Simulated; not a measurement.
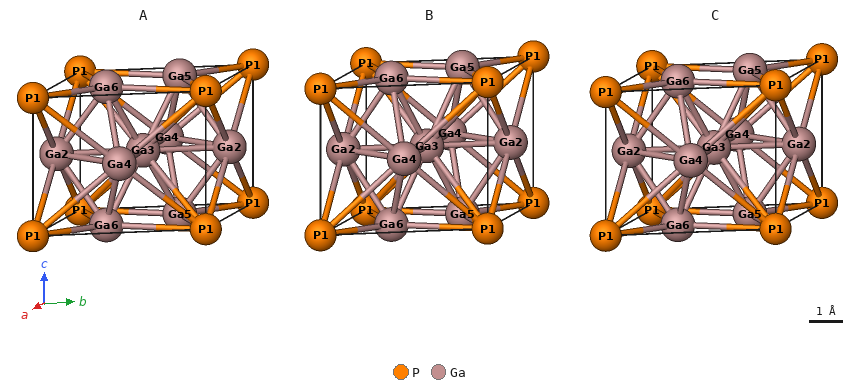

3 geometries from one relaxation of solid Ga5P (a generated structure, set up in P6/mmm), in shuffled order. The picture is a ball-and-stick view of the cell of the calculation, reduced to other axes, seen slightly off an axis. Lengths and directions refer to the drawn axes.

These are results of DFT, PAW plane waves, r2SCAN, not measurements. Set-up: plane-wave cutoff 500 eV; k-point mesh 4 × 4 × 4; occupations cold; smearing width 0.0349 eV; no spin polarisation; cell and atoms relaxed; at most 40 steps.

### Put them in the order of the run, from the start to the converged end.

A, C, B. They are steps 0, 2, 5, at +0.131 eV per cell of the calculation, +39.2 meV per cell of the calculation relative to the last. Over 4 accepted moves (5 points after the start) the energy falls by 0.131 eV per cell of the calculation. All forces vanish by symmetry, so only the cell relaxes. The pressure goes from 1.00 to −0.01 GPa. At 1 point the geometry stayed and the basis and grid were re-selected for the new cell (energy shift of 0.3 meV per cell of the calculation at most each time). The atoms keep their places relative to the cell (all moves are under 0.005 Å). Cell: a = b 5.529 → 5.348 Å (−3.3 %), c 4.329 → 4.590 Å (+6.0 %). Volume −0.8 %. Near-neighbour distances that change, for instance: P1–Ga5 3.192 → 3.087 Å, Ga2–Ga3 2.765 → 2.674 Å, Ga2–Ga5 2.690 → 2.766 Å, P1–Ga2 3.511 → 3.524 Å. Bond angles that change, for instance: Ga2–Ga6–Ga2 107.2° → 112.1°, Ga2–Ga6–Ga3 61.9° → 57.8°, Ga2–Ga6–Ga3 145.5° → 147.6°. The space group stays P6/mmm (No. 191).

Timing: the run behind this (6 atoms in its input) took 41 s (wall time) on one thread of Intel Xeon Platinum 8488C (Sapphire Rapids), with a peak memory of 0.75 GiB. The command was `dft run input.yaml --threads 1 --pin off --max-ram 2560MiB --backend cpu --events-out ev --progress --plain --runs-dir out`. The host was shared, and the program was a development build.
